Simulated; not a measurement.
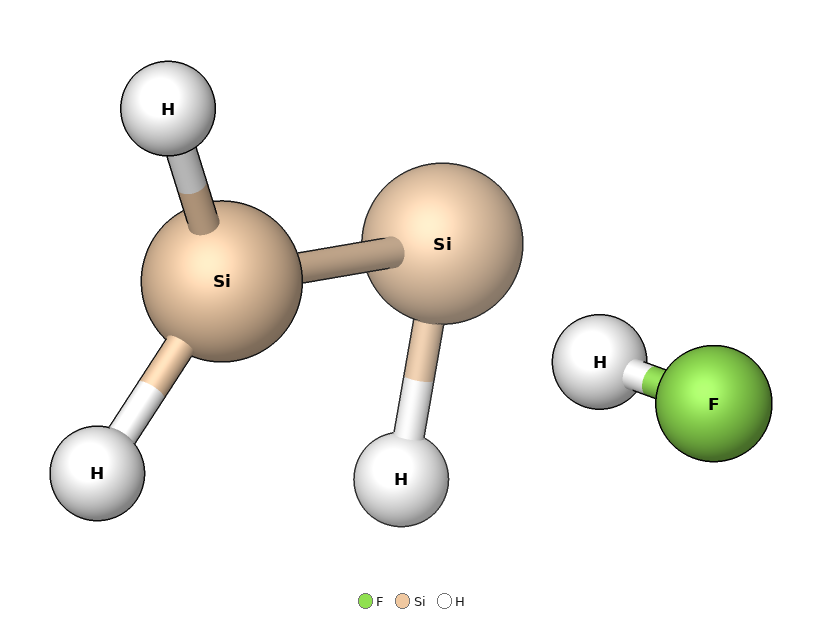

Charge −1, singlet. The computed structure is the end point of a PBE0-D4/def2-TZVPD optimisation. No frequency run is at hand to confirm it as a minimum. Method: RKS r2SCAN-D4/def2-TZVPPD.

Computed properties:

The species is FH₄Si₂⁻.
- dispersion correction: −3.9 kJ/mol

Timing: the r2SCAN-D4/def2-TZVPPD run behind this (7 atoms in its input) needed 6 s of wall time on 2 threads of Arm Neoverse V1. The host was shared, and the program was a development build.
